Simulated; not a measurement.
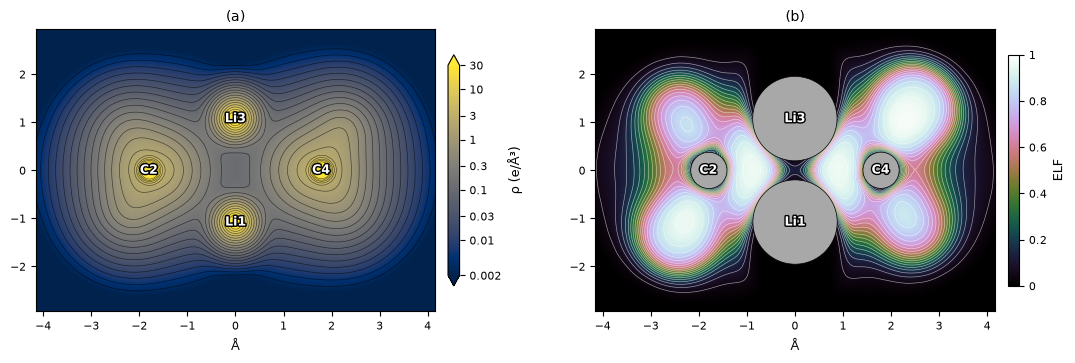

C2H6Li2 ((LiMe)2 ring). (a) electron density; (b) ELF on the plane of atoms Li1, C2 and Li3. Grey discs cover the atomic cores in the ELF map.

Geometry: PBE0-D4/def2-TZVP.

All numbers below come from RKS PBE0-D4/def2-TZVP.

```yaml
atoms:
  - { symbol: Li, position_ang: [0.9014, 0.2486, 0.5324] }
  - { symbol: C, position_ang: [0.3199, 1.3250, -1.1635] }
  - { symbol: Li, position_ang: [-0.8788, -0.2761, -0.5582] }
  - { symbol: C, position_ang: [-0.3162, -1.3283, 1.1599] }
  - { symbol: H, position_ang: [-0.5957, 1.8294, -1.5192] }
  - { symbol: H, position_ang: [0.8704, 1.0817, -2.0848] }
  - { symbol: H, position_ang: [0.8873, 2.1681, -0.7304] }
  - { symbol: H, position_ang: [-0.8434, -1.0301, 2.0794] }
  - { symbol: H, position_ang: [-0.9268, -2.1591, 0.7640] }
  - { symbol: H, position_ang: [0.5819, -1.8592, 1.5205] }
```

Question: Interpret the plot.

Answer: The plane passes through Li and C nuclei.
C–Li (2.09 Å): ρ at the midpoint is about 0.39 e/Å³; the ELF peaks at about 0.95 in the valence shell of C, 0.9 Å from its nucleus, and is about 0.90 at the midpoint.
Li–Li (2.15 Å): ρ at the midpoint is about 0.11 e/Å³; the ELF is about 0.10 at the midpoint.

Time and hardware: the PBE0-D4/def2-TZVP single point behind this (10 atoms in its input) took 1.2 s of wall time on 4 threads of Arm Neoverse V1. Command: `dft run in.yaml --threads 4 --pin off --events-out ev --progress --plain --max-ram 3916MiB`. The host was shared, and the program was a development build.
